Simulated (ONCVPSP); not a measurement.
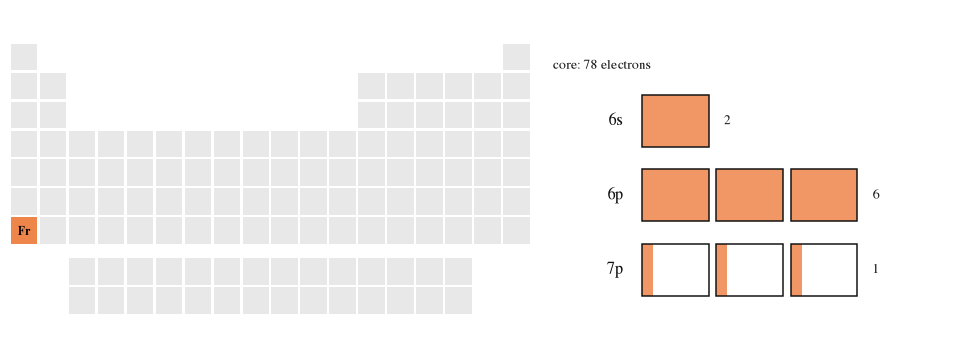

Left, the place of francium in the periodic table; right, the valence shells of the reference configuration: a box for each of the 2l + 1 orbitals, shaded by the share of the shell that is filled, with the electron count at the right.

# Pseudopotential generation: Fr (part 1 of 2)

- system: francium (Fr, Z = 87), core [Xe] 4f14 5d10, reference valence 6s2 6p6 7p1, valence charge 9.
- method: ONCV potential, PBE, fully relativistic, made with ONCVPSP 4.0.1

**The program's output (extracts)**
```
ONCVPSP  (Optimized Norm-Conservinng Vanderbilt PSeudopotential)
relativistic version 4.0.1

#   n    l    f        energy (Ha)
    1    0    2.00    -3.7195051D+03
    2    0    2.00    -6.7976226D+02
    2    1    6.00    -5.4715014D+02    -6.5409947D+02
    3    0    2.00    -1.6767567D+02
    3    1    6.00    -1.3180056D+02    -1.5606964D+02
    3    2   10.00    -1.0805979D+02    -1.1311436D+02
    4    0    2.00    -4.0596552D+01
    4    1    6.00    -2.9328699D+01    -3.5467889D+01
    4    2   10.00    -1.9930991D+01    -2.1072611D+01
    4    3   14.00    -8.8592631D+00    -9.1392173D+00
    5    0    2.00    -8.1656025D+00
    5    1    6.00    -4.9707663D+00    -6.2854324D+00
    5    2   10.00    -2.0831637D+00    -2.2655224D+00
    6    0    2.00    -1.0914841D+00
    6    1    6.00    -4.5517265D-01    -6.2388776D-01
    7    1    1.00    -4.4354170D-02    -5.2349932D-02

Reference configufation results
  iterations    27
  all-electron total energy (Ha)   -2.43286947D+04

Begin loop to  construct optimized pseudo wave functions
and semi-local pseudopoentials for all angular momenta

   Wellstate for l =  0  n =  9 kap= -1
     eigenvalue =   2.1085
     asymptotic potential =   2.6085
     half-point radius =  4.9246

Calculating optimized projector #   1

 for l=   0

    Fraction of norm inside rc  0.905164
    Optimizing pswf for qcut=   3.51 a_B^-1,  ecut=   6.15 Ha
    Residual kinetic energy error=  4.94D-04 Ha

    Energy error per electron        Cutoff
         Ha          eV             Ha
         0.01000     0.27211        3.66
         0.00100     0.02721        5.61
         0.00010     0.00272       21.49
         0.00001     0.00027       28.23

Calculating optimized projector #   2

 for l=   0

    Fraction of norm inside rc  0.140806
    Optimizing pswf for qcut=   3.51 a_B^-1,  ecut=   6.15 Ha
    Residual kinetic energy error=  7.22D-03 Ha

    Energy error per electron        Cutoff
         Ha          eV             Ha
         0.01000     0.27211        5.88
         0.00100     0.02721       18.27
         0.00010     0.00272       34.57
         0.00001     0.00027       39.47

Calculating optimized projector #   1

 for l=   1

    Fraction of norm inside rc  0.960265
    Optimizing pswf for qcut=   3.00 a_B^-1,  ecut=   4.51 Ha
    Residual kinetic energy error=  1.92D-06 Ha

    Energy error per electron        Cutoff
         Ha          eV             Ha
         0.01000     0.27211        2.18
         0.00100     0.02721        3.00
         0.00010     0.00272        3.57
         0.00001     0.00027        4.10

Calculating optimized projector #   2

 for l=   1

    Fraction of norm inside rc  0.036765
    Optimizing pswf for qcut=   3.00 a_B^-1,  ecut=   4.51 Ha
    Residual kinetic energy error=  2.00D-06 Ha

    Energy error per electron        Cutoff
         Ha          eV             Ha
         0.01000     0.27211        1.17
         0.00100     0.02721        2.10
         0.00010     0.00272        2.86
         0.00001     0.00027        3.78

Calculating optimized projector #   1

 for l=   1

    Fraction of norm inside rc  0.985518
    Optimizing pswf for qcut=   3.00 a_B^-1,  ecut=   4.51 Ha
    Residual kinetic energy error=  1.48D-05 Ha

    Energy error per electron        Cutoff
         Ha          eV             Ha
         0.01000     0.27211        2.56
         0.00100     0.02721        3.37
         0.00010     0.00272        3.97
         0.00001     0.00027        5.18

Calculating optimized projector #   2

 for l=   1

    Fraction of norm inside rc  0.064176
    Optimizing pswf for qcut=   3.00 a_B^-1,  ecut=   4.51 Ha
    Residual kinetic energy error=  9.29D-06 Ha

    Energy error per electron        Cutoff
         Ha          eV             Ha
         0.01000     0.27211        1.55
         0.00100     0.02721        2.63
         0.00010     0.00272        3.57
         0.00001     0.00027        4.48

WARNING wellstate: moderately localized bound state found for n= 6 l=  2
WARNING scattering state with energy  0.05000000
WARNING will be used for the first projector

   Wellstate for l =  2  n =  6 kap= -3
     eigenvalue =   0.0500
     asymptotic potential =   0.5500
     half-point radius =  5.1786

   Wellstate for l =  2  n =  8 kap= -3
     eigenvalue =   1.7500
     asymptotic potential =   2.2500
     half-point radius =  5.0878

Calculating optimized projector #   1

 for l=   2

    Fraction of norm inside rc  0.485874
    Optimizing pswf for qcut=   3.40 a_B^-1,  ecut=   5.79 Ha
    Residual kinetic energy error=  1.91D-05 Ha

    Energy error per electron        Cutoff
         Ha          eV             Ha
         0.01000     0.27211        1.95
         0.00100     0.02721        2.89
         0.00010     0.00272        3.95
         0.00001     0.00027        8.13

Calculating optimized projector #   2

 for l=   2

    Fraction of norm inside rc  0.225387
    Optimizing pswf for qcut=   3.40 a_B^-1,  ecut=   5.79 Ha
    Residual kinetic energy error=  3.71D-04 Ha

    Energy error per electron        Cutoff
         Ha          eV             Ha
         0.01000     0.27211        3.83
         0.00100     0.02721        4.93
         0.00010     0.00272        7.41
         0.00001     0.00027       26.22

   Wellstate for l =  2  n =  6 kap=  2
     eigenvalue =   0.1500

   Wellstate for l =  2  n =  8 kap=  2
     eigenvalue =   1.7365

Calculating optimized projector #   1

 for l=   2

    Fraction of norm inside rc  0.513051
    Optimizing pswf for qcut=   3.40 a_B^-1,  ecut=   5.79 Ha
    Residual kinetic energy error=  1.38D-05 Ha

    Energy error per electron        Cutoff
         Ha          eV             Ha
         0.01000     0.27211        2.14
         0.00100     0.02721        3.18
         0.00010     0.00272        3.96
         0.00001     0.00027        6.82

Calculating optimized projector #   2

 for l=   2

    Fraction of norm inside rc  0.234372
    Optimizing pswf for qcut=   3.40 a_B^-1,  ecut=   5.79 Ha
    Residual kinetic energy error=  2.57D-04 Ha

    Energy error per electron        Cutoff
         Ha          eV             Ha
         0.01000     0.27211        3.75
         0.00100     0.02721        4.49
         0.00010     0.00272        7.00
         0.00001     0.00027       26.39

Construct Vanderbilt / Kleinmman-Bylander projectors

B matrix Hermiticity error, ll=  0  kap= -1
   1   2    2.8141D-04

  Orthonormal projector coefficients  6.6506E+00  1.3364E+00

B matrix Hermiticity error, ll=  1  kap= -2
   1   2    9.8459D-06

  Orthonormal projector coefficients  3.1613E+00  2.3214E-01

B matrix Hermiticity error, ll=  1  kap=  1
   1   2    1.7370D-05

  Orthonormal projector coefficients  2.0402E+01  1.4631E+00

B matrix Hermiticity error, ll=  2  kap= -3
   1   2   -8.7869D-05

  Orthonormal projector coefficients  2.8102E+00  3.1211E-01

B matrix Hermiticity error, ll=  2  kap=  2
   1   2   -8.8910D-05

  Orthonormal projector coefficients  2.8099E+00  3.1390E-01

 Orthonormal scalar projector coefficients, l =  1
  8.0307E+00  1.4563E+00  6.3382E-02  3.7632E-04

 Orthonormal spin-orbit projector coefficients, l =  1
 -1.2611E+01  2.3727E-01  6.4613E-02 -5.7714E-03

 Orthonormal scalar projector coefficients, l =  2
  2.8087E+00  3.1337E-01  8.5497E-04  2.0530E-05

 Orthonormal spin-orbit projector coefficients, l =  2
 -5.4182E-02  4.5916E-02  7.9875E-03 -3.4552E-04

Model core correction analysis
  based on d2Exc/dn_idn_j

d2excae - all-electron derivatives

   -1.886502D-02   -1.406923D-02   -5.088549D-04
   -1.406928D-02   -1.479066D-02   -7.627829D-04
   -5.088373D-04   -7.625832D-04   -1.814546D-02

d2excps - pseudofunction derivatives with no core correction

   -3.424001D-02   -2.274816D-02   -9.036372D-04
   -2.274929D-02   -2.164363D-02   -1.133304D-03
   -9.036753D-04   -1.132560D-03   -2.570649D-02

rms 2nd derivative error    7.392000E-03

rmatch, rhocmatch    1.5369    1.7076

Teter function model core charge with specified parameters

d2excps - pseudofunction derivatives with core correction

   -2.616509D-02   -2.010852D-02   -7.579945D-04
   -2.010884D-02   -2.066737D-02   -1.073430D-03
   -7.579808D-04   -1.072684D-03   -2.570307D-02

rms 2nd derivative error    4.923982E-03

Pseudoatom total energy  -19.557993

Diagnostic tests using Vanderbilt-Kleinman-Bylander pseudopotentials
  relativistic with J = L +/- 1/2 projectors

   l  kap   rcore       rmatch      e in        delta e    norm test   slope test

   0  -1   2.5554115   2.6329993  -1.0914841   0.0000000   1.0000619   1.0000617
   0  -1   2.5554115   2.6329993   2.1085159   0.0000201   0.9996642   0.9996642

   1  -2   4.0022977   4.1238161  -0.4551727   0.0000000   1.0000509   1.0000505
   1   1   4.0022977   4.1238161  -0.6238878   0.0000003   1.0000484   1.0000447
   1  -2   4.0022977   4.1238161  -0.0443542   0.0000001   1.0000060   1.0000049
   1   1   4.0022977   4.1238161  -0.0523499   0.0000002   1.0000093   1.0000076

   2  -3   3.1505775   3.2462358   0.0500000   0.0000005   1.0000350   1.0000350
   2   2   3.1505775   3.2462358   0.0365316   0.0000008   1.0000349   1.0000349
   2  -3   3.1505775   3.2462358   1.7500000   0.0000191   1.0001527   1.0001527
   2   2   3.1505775   3.2462358   1.7303185   0.0000196   1.0001465   1.0001465

Diagnostic tests using Vanderbilt-Kleinman-Bylander pseudopotentials
  relativistic with scalar and spin-orbit non-local projectors

   l  kap   rcore       rmatch      e in        delta e    norm test   slope test

   0  -1   2.5554115   2.6329993  -1.0914841   0.0000000   1.0000619   1.0000617
   0  -1   2.5554115   2.6329993   2.1085159   0.0000201   0.9996642   0.9996642

   1  -2   4.0022977   4.1238161  -0.4551727   0.0001276   1.0003982   1.0005954
   1   1   4.0022977   4.1238161  -0.6238878  -0.0001845   0.9989209   0.9987275
   1  -2   4.0022977   4.1238161  -0.0443542   0.0000024   1.0001251   0.9999602
   1   1   4.0022977   4.1238161  -0.0523499  -0.0000359   0.9988930   1.0009712

   2  -3   3.1505775   3.2462358   0.0500000  -0.0001675   1.0000153   1.0000153
   2   2   3.1505775   3.2462358   0.0365316  -0.0001625   1.0000094   1.0000094
   2  -3   3.1505775   3.2462358   1.7500000  -0.0000175   1.0002229   1.0002229
   2   2   3.1505775   3.2462358   1.7303185  -0.0000305   1.0002253   1.0002253

Ghost test for J = L + 1/2

 Testing for bound ghosts
   n   l    E NL Schr. Eq   E Basis Diag.   E Cutoff

   1   0       -1.091484       -1.091483     40.41

   2   1       -0.455173       -0.455171     19.09
   3   1       -0.044354       -0.030540     19.09

   3   2       -0.035094       -0.019057     34.62

 Testing for highly-localized positive-energy ghosts
       l    <radius>/rc     E Basis Diag.   E Cutoff

       0        0.280767        1.949425     40.41  WARNING - GHOST(+)

       1        0.876243        1.462941     19.09  WARNING - GHOST(+)

Ghost test for J = L - 1/2

 Testing for bound ghosts
   n   l    E NL Schr. Eq   E Basis Diag.   E Cutoff

   1   0       -1.091484       -1.091483     40.41

   2   1       -0.623887       -0.623885     19.09
   3   1       -0.052350       -0.042945     19.09

   3   2       -0.039039       -0.025866     34.62

 Testing for highly-localized positive-energy ghosts
       l    <radius>/rc     E Basis Diag.   E Cutoff

       0        0.280767        1.949425     40.41  WARNING - GHOST(+)

       1        0.304796       20.918927     19.09  WARNING - GHOST(+)

Test configuration 0

   n   l kap    f        eae           eps        diff
   1   0  -1  2.0000-3719.50505558
   2   0  -1  2.0000 -679.76226094
   2   1  -2  4.0000 -547.15014205
   2   1   1  2.0000 -654.09946516
   3   0  -1  2.0000 -167.67566840
   3   1  -2  4.0000 -131.80056184
   3   1   1  2.0000 -156.06963541
   3   2  -3  6.0000 -108.05978866
   3   2   2  4.0000 -113.11436051
   4   0  -1  2.0000  -40.59655175
   4   1  -2  4.0000  -29.32869931
   4   1   1  2.0000  -35.46788921
   4   2  -3  6.0000  -19.93099111
   4   2   2  4.0000  -21.07261083
   4   3  -4  8.0000   -8.85926310
   4   3   3  6.0000   -9.13921728
   5   0  -1  2.0000   -8.16560251
   5   1  -2  4.0000   -4.97076630
   5   1   1  2.0000   -6.28543237
   5   2  -3  6.0000   -2.08316366
   5   2   2  4.0000   -2.26552244
   6   0  -1  2.0000   -1.09148415   -1.09148415    0.00E+00
   6   1  -2  4.0000   -0.45517265   -0.45517263    2.23E-08
   6   1   1  2.0000   -0.62388776   -0.62388747    2.85E-07
   7   1  -2  0.6667   -0.04435417   -0.04435410    6.75E-08
   7   1   1  0.3333   -0.05234993   -0.05234969    2.40E-07

    Total energies and differences
      AE_ref= -2.43286947E+04  AE_tst= -2.43286947E+04  dif=  0.00E+00
      PS_ref= -1.95579932E+01  PS_tst= -1.95579932E+01  dif=  7.03E-13
      PSP excitation error= -7.03E-13

Test configuration 1

   n   l kap    f        eae           eps        diff
   1   0  -1  2.0000-3719.45152311
   2   0  -1  2.0000 -679.70879330
   2   1  -2  4.0000 -547.09669516
   2   1   1  2.0000 -654.04602689
   3   0  -1  2.0000 -167.62214934
   3   1  -2  4.0000 -131.74704589
   3   1   1  2.0000 -156.01612192
   3   2  -3  6.0000 -108.00627359
   3   2   2  4.0000 -113.06084744
   4   0  -1  2.0000  -40.54302807
   4   1  -2  4.0000  -29.27518485
   4   1   1  2.0000  -35.41436811
   4   2  -3  6.0000  -19.87748090
   4   2   2  4.0000  -21.01909867
   4   3  -4  8.0000   -8.80575157
   4   3   3  6.0000   -9.08570490
   5   0  -1  2.0000   -8.11215185
   5   1  -2  4.0000   -4.91739948
   5   1   1  2.0000   -6.23200887
   5   2  -3  6.0000   -2.02991837
   5   2   2  4.0000   -2.21226004
   6   0  -1  2.0000   -1.03831207   -1.03756464    7.47E-04
   6   1  -2  4.0000   -0.40436069   -0.40391011    4.51E-04
   6   1   1  2.0000   -0.57154976   -0.57098371    5.66E-04
   7   1  -2  0.0000   -0.02047192   -0.11838062   -9.79E-02
   7   1   1  0.0000   -0.02784555   -0.13726697   -1.09E-01
   7   0  -1  1.0000   -0.07981511   -0.08006575   -2.51E-04

    Total energies and differences
      AE_ref= -2.43286947E+04  AE_tst= -2.43287530E+04  dif= -5.83E-02
      PS_ref= -1.95579932E+01  PS_tst= -1.96168791E+01  dif= -5.89E-02
      PSP excitation error=  5.62E-04

Test configuration 2
```

(Continued in part 2.) Outcome of the run: generated.

Timing: the ONCVPSP run behind this needed 7 s of wall time on one thread (processor not recorded).
